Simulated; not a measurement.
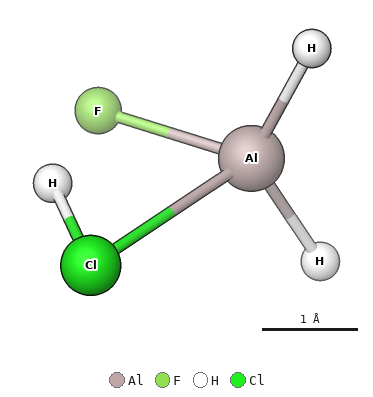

*The starting structure (ball-and-stick view, seen at a tilt). Sticks mark near contacts.*

## AlH$_{3}$ClF: molecular dynamics (part 1 of 3)

System: AlH$_{3}$ClF.
Method: RKS PBE-D4/def2-SVPD.

It belongs to a series of runs on one base structure; here: dynamics from the highest image of the converged band.

## The input
```yaml
crystal:
  periodic: [false, false, false]
  atoms:
    - { symbol: Al, position_ang: [-0.453799, 0.343676, -0.407054] }
    - { symbol: F, position_ang: [-0.573868, -0.690672, 1.109208] }
    - { symbol: H, position_ang: [-0.929509, -0.453674, -1.689998] }
    - { symbol: H, position_ang: [-0.604149, 1.886033, -0.078469] }
    - { symbol: H, position_ang: [0.725087, -0.766193, 0.962527] }
    - { symbol: Cl, position_ang: [1.836238, -0.319072, 0.103687] }
basis:
  gaussian: { orbitals: def2-SVPD }
hamiltonian:
  xc: pbe
  dispersion: d4
md:
  timestep: 0.5
  n_steps: 200
  ensemble: nve
  temperature: 100.0
  initial_velocities: maxwell_boltzmann
  seed: 6975
```

Launched with:
```bash
dft run input.yaml --threads 2 --pin off --max-ram 3072MiB --backend cpu --events-out ev --progress --plain --runs-dir out
```

## What the program printed
```
Engine: dft, aarch64-unknown-linux-gnu
Functional definition: PBE
  parameter kappa = 0.804
  parameter beta = 0.06672455060314922
  exchange = pbe_x(kappa = kappa, mu = beta*pi^2/3)
  correlation = pbe_c(beta = beta)
882 factors; their error is unknown
mean field evaluation 1: about -21865.5964 eV, gradient 3.4e1 eV
mean field evaluation 2: about -21858.1612 eV, gradient 7.9e1 eV
mean field evaluation 4: about -21867.8185 eV, gradient 2.6e0 eV
mean field evaluation 8: about -21867.8330 eV, gradient 3.4e-2 eV
mean field evaluation 16: about -21867.7893 eV, gradient 4.1e-5 eV
mean field -21867.78931966 eV, -803.6264349774 hartree, gradient 4.1e-5 eV, S^2 0.000000; 0 other end points of the search recorded, 0 dependent functions left out
the calculation of the forces begins
reference -21867.78936838 eV, -803.6264367680 hartree; 21, 21 occupied and 77, 77 virtual orbitals, 882 factors
md step     0: t =     0.00 fs  T =   100.0 K  F+E_penalty+E_count = -21867.88246851 eV  E_kin = 0.051704 eV  conserved = -21867.83076451 eV  (25 SCF iters)
these checks for a lower state are left out or cut short: starts, cluster_reference, orbital_swaps, neighbouring_geometries, increment
882 factors; their error is unknown
mean field -21867.78907045 eV, -803.6264258194 hartree, gradient 9.9e-6 eV, S^2 0.000000; 0 other end points of the search recorded, 0 dependent functions left out
the calculation of the forces begins
reference -21867.78911918 eV, -803.6264276100 hartree; 21, 21 occupied and 77, 77 virtual orbitals, 882 factors
md step     1: t =     0.50 fs  T =    99.5 K  F+E_penalty+E_count = -21867.88222664 eV  E_kin = 0.051462 eV  conserved = -21867.83076417 eV  (29 SCF iters)
[... from here on the SCF iterations and repeated set-up lines of each step are left out, up to the last step ...]
md step     2: t =     1.00 fs  T =    98.4 K  F+E_penalty+E_count = -21867.88165801 eV  E_kin = 0.050894 eV  conserved = -21867.83076351 eV  (29 SCF iters)
md step     3: t =     1.50 fs  T =    96.7 K  F+E_penalty+E_count = -21867.88077355 eV  E_kin = 0.050011 eV  conserved = -21867.83076265 eV  (29 SCF iters)
md step     4: t =     2.00 fs  T =    94.4 K  F+E_penalty+E_count = -21867.87958856 eV  E_kin = 0.048827 eV  conserved = -21867.83076146 eV  (29 SCF iters)
md step     5: t =     2.50 fs  T =    91.6 K  F+E_penalty+E_count = -21867.87812236 eV  E_kin = 0.047362 eV  conserved = -21867.83076008 eV  (29 SCF iters)
md step     6: t =     3.00 fs  T =    88.3 K  F+E_penalty+E_count = -21867.87639736 eV  E_kin = 0.045639 eV  conserved = -21867.83075855 eV  (29 SCF iters)
md step     7: t =     3.50 fs  T =    84.5 K  F+E_penalty+E_count = -21867.87443845 eV  E_kin = 0.043682 eV  conserved = -21867.83075691 eV  (29 SCF iters)
md step     8: t =     4.00 fs  T =    80.3 K  F+E_penalty+E_count = -21867.87227236 eV  E_kin = 0.041517 eV  conserved = -21867.83075518 eV  (29 SCF iters)
md step     9: t =     4.50 fs  T =    75.8 K  F+E_penalty+E_count = -21867.86992727 eV  E_kin = 0.039174 eV  conserved = -21867.83075338 eV  (29 SCF iters)
md step    10: t =     5.00 fs  T =    70.9 K  F+E_penalty+E_count = -21867.86743248 eV  E_kin = 0.036681 eV  conserved = -21867.83075152 eV  (29 SCF iters)
md step    11: t =     5.50 fs  T =    65.9 K  F+E_penalty+E_count = -21867.86481824 eV  E_kin = 0.034069 eV  conserved = -21867.83074960 eV  (29 SCF iters)
md step    12: t =     6.00 fs  T =    60.7 K  F+E_penalty+E_count = -21867.86211580 eV  E_kin = 0.031368 eV  conserved = -21867.83074763 eV  (29 SCF iters)
md step    13: t =     6.50 fs  T =    55.3 K  F+E_penalty+E_count = -21867.85935733 eV  E_kin = 0.028612 eV  conserved = -21867.83074557 eV  (29 SCF iters)
md step    14: t =     7.00 fs  T =    50.0 K  F+E_penalty+E_count = -21867.85657612 eV  E_kin = 0.025833 eV  conserved = -21867.83074346 eV  (29 SCF iters)
md step    15: t =     7.50 fs  T =    44.6 K  F+E_penalty+E_count = -21867.85380649 eV  E_kin = 0.023065 eV  conserved = -21867.83074127 eV  (29 SCF iters)
md step    16: t =     8.00 fs  T =    39.3 K  F+E_penalty+E_count = -21867.85108374 eV  E_kin = 0.020345 eV  conserved = -21867.83073904 eV  (29 SCF iters)
md step    17: t =     8.50 fs  T =    34.2 K  F+E_penalty+E_count = -21867.84844372 eV  E_kin = 0.017707 eV  conserved = -21867.83073663 eV  (26 SCF iters)
md step    18: t =     9.00 fs  T =    29.4 K  F+E_penalty+E_count = -21867.84592305 eV  E_kin = 0.015189 eV  conserved = -21867.83073438 eV  (29 SCF iters)
md step    19: t =     9.50 fs  T =    24.8 K  F+E_penalty+E_count = -21867.84355760 eV  E_kin = 0.012825 eV  conserved = -21867.83073221 eV  (22 SCF iters)
md step    20: t =    10.00 fs  T =    20.6 K  F+E_penalty+E_count = -21867.84138233 eV  E_kin = 0.010652 eV  conserved = -21867.83073015 eV  (22 SCF iters)
md step    21: t =    10.50 fs  T =    16.8 K  F+E_penalty+E_count = -21867.83943029 eV  E_kin = 0.008702 eV  conserved = -21867.83072826 eV  (22 SCF iters)
md step    22: t =    11.00 fs  T =    13.5 K  F+E_penalty+E_count = -21867.83773169 eV  E_kin = 0.007005 eV  conserved = -21867.83072660 eV  (22 SCF iters)
md step    23: t =    11.50 fs  T =    10.8 K  F+E_penalty+E_count = -21867.83631303 eV  E_kin = 0.005588 eV  conserved = -21867.83072523 eV  (22 SCF iters)
md step    24: t =    12.00 fs  T =     8.6 K  F+E_penalty+E_count = -21867.83519619 eV  E_kin = 0.004472 eV  conserved = -21867.83072410 eV  (22 SCF iters)
md step    25: t =    12.50 fs  T =     7.1 K  F+E_penalty+E_count = -21867.83439799 eV  E_kin = 0.003675 eV  conserved = -21867.83072334 eV  (22 SCF iters)
md step    26: t =    13.00 fs  T =     6.2 K  F+E_penalty+E_count = -21867.83392958 eV  E_kin = 0.003207 eV  conserved = -21867.83072303 eV  (22 SCF iters)
md step    27: t =    13.50 fs  T =     5.9 K  F+E_penalty+E_count = -21867.83379595 eV  E_kin = 0.003073 eV  conserved = -21867.83072309 eV  (22 SCF iters)
md step    28: t =    14.00 fs  T =     6.3 K  F+E_penalty+E_count = -21867.83399625 eV  E_kin = 0.003273 eV  conserved = -21867.83072351 eV  (23 SCF iters)
md step    29: t =    14.50 fs  T =     7.3 K  F+E_penalty+E_count = -21867.83452384 eV  E_kin = 0.003800 eV  conserved = -21867.83072426 eV  (23 SCF iters)
md step    30: t =    15.00 fs  T =     9.0 K  F+E_penalty+E_count = -21867.83536667 eV  E_kin = 0.004641 eV  conserved = -21867.83072533 eV  (22 SCF iters)
md step    31: t =    15.50 fs  T =    11.2 K  F+E_penalty+E_count = -21867.83650789 eV  E_kin = 0.005781 eV  conserved = -21867.83072666 eV  (22 SCF iters)
md step    32: t =    16.00 fs  T =    13.9 K  F+E_penalty+E_count = -21867.83792646 eV  E_kin = 0.007198 eV  conserved = -21867.83072820 eV  (29 SCF iters)
md step    33: t =    16.50 fs  T =    17.2 K  F+E_penalty+E_count = -21867.83959784 eV  E_kin = 0.008868 eV  conserved = -21867.83072992 eV  (29 SCF iters)
md step    34: t =    17.00 fs  T =    20.8 K  F+E_penalty+E_count = -21867.84149479 eV  E_kin = 0.010763 eV  conserved = -21867.83073178 eV  (29 SCF iters)
md step    35: t =    17.50 fs  T =    24.9 K  F+E_penalty+E_count = -21867.84358795 eV  E_kin = 0.012854 eV  conserved = -21867.83073374 eV  (29 SCF iters)
md step    36: t =    18.00 fs  T =    29.2 K  F+E_penalty+E_count = -21867.84584652 eV  E_kin = 0.015111 eV  conserved = -21867.83073574 eV  (29 SCF iters)
md step    37: t =    18.50 fs  T =    33.8 K  F+E_penalty+E_count = -21867.84823881 eV  E_kin = 0.017501 eV  conserved = -21867.83073776 eV  (29 SCF iters)
md step    38: t =    19.00 fs  T =    38.7 K  F+E_penalty+E_count = -21867.85073270 eV  E_kin = 0.019993 eV  conserved = -21867.83073979 eV  (27 SCF iters)
md step    39: t =    19.50 fs  T =    43.6 K  F+E_penalty+E_count = -21867.85329604 eV  E_kin = 0.022554 eV  conserved = -21867.83074179 eV  (29 SCF iters)
md step    40: t =    20.00 fs  T =    48.6 K  F+E_penalty+E_count = -21867.85589700 eV  E_kin = 0.025153 eV  conserved = -21867.83074375 eV  (29 SCF iters)
md step    41: t =    20.50 fs  T =    53.7 K  F+E_penalty+E_count = -21867.85850443 eV  E_kin = 0.027759 eV  conserved = -21867.83074565 eV  (29 SCF iters)
md step    42: t =    21.00 fs  T =    58.7 K  F+E_penalty+E_count = -21867.86108810 eV  E_kin = 0.030341 eV  conserved = -21867.83074747 eV  (29 SCF iters)
md step    43: t =    21.50 fs  T =    63.6 K  F+E_penalty+E_count = -21867.86361910 eV  E_kin = 0.032870 eV  conserved = -21867.83074918 eV  (29 SCF iters)
md step    44: t =    22.00 fs  T =    68.3 K  F+E_penalty+E_count = -21867.86607007 eV  E_kin = 0.035319 eV  conserved = -21867.83075077 eV  (29 SCF iters)
md step    45: t =    22.50 fs  T =    72.8 K  F+E_penalty+E_count = -21867.86841560 eV  E_kin = 0.037663 eV  conserved = -21867.83075225 eV  (29 SCF iters)
md step    46: t =    23.00 fs  T =    77.1 K  F+E_penalty+E_count = -21867.87063236 eV  E_kin = 0.039879 eV  conserved = -21867.83075354 eV  (29 SCF iters)
md step    47: t =    23.50 fs  T =    81.1 K  F+E_penalty+E_count = -21867.87269961 eV  E_kin = 0.041945 eV  conserved = -21867.83075465 eV  (29 SCF iters)
md step    48: t =    24.00 fs  T =    84.8 K  F+E_penalty+E_count = -21867.87459924 eV  E_kin = 0.043844 eV  conserved = -21867.83075558 eV  (29 SCF iters)
md step    49: t =    24.50 fs  T =    88.1 K  F+E_penalty+E_count = -21867.87631619 eV  E_kin = 0.045560 eV  conserved = -21867.83075647 eV  (29 SCF iters)
md step    50: t =    25.00 fs  T =    91.1 K  F+E_penalty+E_count = -21867.87783785 eV  E_kin = 0.047081 eV  conserved = -21867.83075700 eV  (29 SCF iters)
md step    51: t =    25.50 fs  T =    93.6 K  F+E_penalty+E_count = -21867.87915507 eV  E_kin = 0.048398 eV  conserved = -21867.83075733 eV  (29 SCF iters)
md step    52: t =    26.00 fs  T =    95.7 K  F+E_penalty+E_count = -21867.88026155 eV  E_kin = 0.049504 eV  conserved = -21867.83075749 eV  (29 SCF iters)
md step    53: t =    26.50 fs  T =    97.5 K  F+E_penalty+E_count = -21867.88115382 eV  E_kin = 0.050396 eV  conserved = -21867.83075745 eV  (29 SCF iters)
md step    54: t =    27.00 fs  T =    98.8 K  F+E_penalty+E_count = -21867.88183119 eV  E_kin = 0.051074 eV  conserved = -21867.83075724 eV  (29 SCF iters)
md step    55: t =    27.50 fs  T =    99.7 K  F+E_penalty+E_count = -21867.88229570 eV  E_kin = 0.051539 eV  conserved = -21867.83075686 eV  (29 SCF iters)
md step    56: t =    28.00 fs  T =   100.2 K  F+E_penalty+E_count = -21867.88255195 eV  E_kin = 0.051796 eV  conserved = -21867.83075632 eV  (29 SCF iters)
md step    57: t =    28.50 fs  T =   100.3 K  F+E_penalty+E_count = -21867.88260708 eV  E_kin = 0.051852 eV  conserved = -21867.83075552 eV  (26 SCF iters)
md step    58: t =    29.00 fs  T =   100.0 K  F+E_penalty+E_count = -21867.88247104 eV  E_kin = 0.051716 eV  conserved = -21867.83075463 eV  (29 SCF iters)
md step    59: t =    29.50 fs  T =    99.4 K  F+E_penalty+E_count = -21867.88215617 eV  E_kin = 0.051403 eV  conserved = -21867.83075357 eV  (29 SCF iters)
md step    60: t =    30.00 fs  T =    98.5 K  F+E_penalty+E_count = -21867.88167770 eV  E_kin = 0.050925 eV  conserved = -21867.83075233 eV  (29 SCF iters)
md step    61: t =    30.50 fs  T =    97.3 K  F+E_penalty+E_count = -21867.88105367 eV  E_kin = 0.050303 eV  conserved = -21867.83075091 eV  (29 SCF iters)
md step    62: t =    31.00 fs  T =    95.8 K  F+E_penalty+E_count = -21867.88030512 eV  E_kin = 0.049556 eV  conserved = -21867.83074929 eV  (29 SCF iters)
md step    63: t =    31.50 fs  T =    94.2 K  F+E_penalty+E_count = -21867.87945614 eV  E_kin = 0.048709 eV  conserved = -21867.83074748 eV  (29 SCF iters)
md step    64: t =    32.00 fs  T =    92.4 K  F+E_penalty+E_count = -21867.87853381 eV  E_kin = 0.047788 eV  conserved = -21867.83074550 eV  (29 SCF iters)
md step    65: t =    32.50 fs  T =    90.6 K  F+E_penalty+E_count = -21867.87756805 eV  E_kin = 0.046825 eV  conserved = -21867.83074336 eV  (29 SCF iters)
md step    66: t =    33.00 fs  T =    88.7 K  F+E_penalty+E_count = -21867.87659134 eV  E_kin = 0.045850 eV  conserved = -21867.83074109 eV  (29 SCF iters)
md step    67: t =    33.50 fs  T =    86.8 K  F+E_penalty+E_count = -21867.87563821 eV  E_kin = 0.044899 eV  conserved = -21867.83073875 eV  (29 SCF iters)
md step    68: t =    34.00 fs  T =    85.1 K  F+E_penalty+E_count = -21867.87474464 eV  E_kin = 0.044008 eV  conserved = -21867.83073641 eV  (29 SCF iters)
md step    69: t =    34.50 fs  T =    83.6 K  F+E_penalty+E_count = -21867.87394714 eV  E_kin = 0.043213 eV  conserved = -21867.83073406 eV  (29 SCF iters)
md step    70: t =    35.00 fs  T =    82.3 K  F+E_penalty+E_count = -21867.87328195 eV  E_kin = 0.042550 eV  conserved = -21867.83073181 eV  (29 SCF iters)
md step    71: t =    35.50 fs  T =    81.3 K  F+E_penalty+E_count = -21867.87278390 eV  E_kin = 0.042054 eV  conserved = -21867.83072974 eV  (29 SCF iters)
md step    72: t =    36.00 fs  T =    80.8 K  F+E_penalty+E_count = -21867.87248530 eV  E_kin = 0.041757 eV  conserved = -21867.83072789 eV  (29 SCF iters)
md step    73: t =    36.50 fs  T =    80.6 K  F+E_penalty+E_count = -21867.87241488 eV  E_kin = 0.041689 eV  conserved = -21867.83072636 eV  (29 SCF iters)
md step    74: t =    37.00 fs  T =    81.0 K  F+E_penalty+E_count = -21867.87259670 eV  E_kin = 0.041871 eV  conserved = -21867.83072522 eV  (29 SCF iters)
md step    75: t =    37.50 fs  T =    81.9 K  F+E_penalty+E_count = -21867.87304917 eV  E_kin = 0.042325 eV  conserved = -21867.83072452 eV  (26 SCF iters)
md step    76: t =    38.00 fs  T =    83.3 K  F+E_penalty+E_count = -21867.87378425 eV  E_kin = 0.043060 eV  conserved = -21867.83072429 eV  (29 SCF iters)
md step    77: t =    38.50 fs  T =    85.3 K  F+E_penalty+E_count = -21867.87480627 eV  E_kin = 0.044082 eV  conserved = -21867.83072416 eV  (28 SCF iters)
md step    78: t =    39.00 fs  T =    87.8 K  F+E_penalty+E_count = -21867.87611324 eV  E_kin = 0.045388 eV  conserved = -21867.83072502 eV  (28 SCF iters)
md step    79: t =    39.50 fs  T =    90.8 K  F+E_penalty+E_count = -21867.87769389 eV  E_kin = 0.046967 eV  conserved = -21867.83072650 eV  (28 SCF iters)
md step    80: t =    40.00 fs  T =    94.4 K  F+E_penalty+E_count = -21867.87952924 eV  E_kin = 0.048801 eV  conserved = -21867.83072856 eV  (28 SCF iters)
md step    81: t =    40.50 fs  T =    98.4 K  F+E_penalty+E_count = -21867.88159237 eV  E_kin = 0.050861 eV  conserved = -21867.83073123 eV  (28 SCF iters)
md step    82: t =    41.00 fs  T =   102.7 K  F+E_penalty+E_count = -21867.88384874 eV  E_kin = 0.053115 eV  conserved = -21867.83073419 eV  (28 SCF iters)
md step    83: t =    41.50 fs  T =   107.4 K  F+E_penalty+E_count = -21867.88625827 eV  E_kin = 0.055521 eV  conserved = -21867.83073775 eV  (28 SCF iters)
md step    84: t =    42.00 fs  T =   112.2 K  F+E_penalty+E_count = -21867.88877592 eV  E_kin = 0.058034 eV  conserved = -21867.83074154 eV  (28 SCF iters)
md step    85: t =    42.50 fs  T =   117.2 K  F+E_penalty+E_count = -21867.89135546 eV  E_kin = 0.060610 eV  conserved = -21867.83074529 eV  (28 SCF iters)
md step    86: t =    43.00 fs  T =   122.2 K  F+E_penalty+E_count = -21867.89395342 eV  E_kin = 0.063205 eV  conserved = -21867.83074866 eV  (28 SCF iters)
md step    87: t =    43.50 fs  T =   127.2 K  F+E_penalty+E_count = -21867.89653423 eV  E_kin = 0.065783 eV  conserved = -21867.83075123 eV  (28 SCF iters)
md step    88: t =    44.00 fs  T =   132.1 K  F+E_penalty+E_count = -21867.89907622 eV  E_kin = 0.068324 eV  conserved = -21867.83075258 eV  (29 SCF iters)
md step    89: t =    44.50 fs  T =   137.0 K  F+E_penalty+E_count = -21867.90157733 eV  E_kin = 0.070825 eV  conserved = -21867.83075230 eV  (29 SCF iters)
md step    90: t =    45.00 fs  T =   141.8 K  F+E_penalty+E_count = -21867.90405954 eV  E_kin = 0.073309 eV  conserved = -21867.83075043 eV  (29 SCF iters)
```

The PBE-D4/def2-SVPD dynamics run behind this (6 atoms in its input) took 3.8 min of wall time on 2 threads of Arm Neoverse V2, with a peak memory of 0.16 GiB. The host was shared with other jobs. The program was a development build.
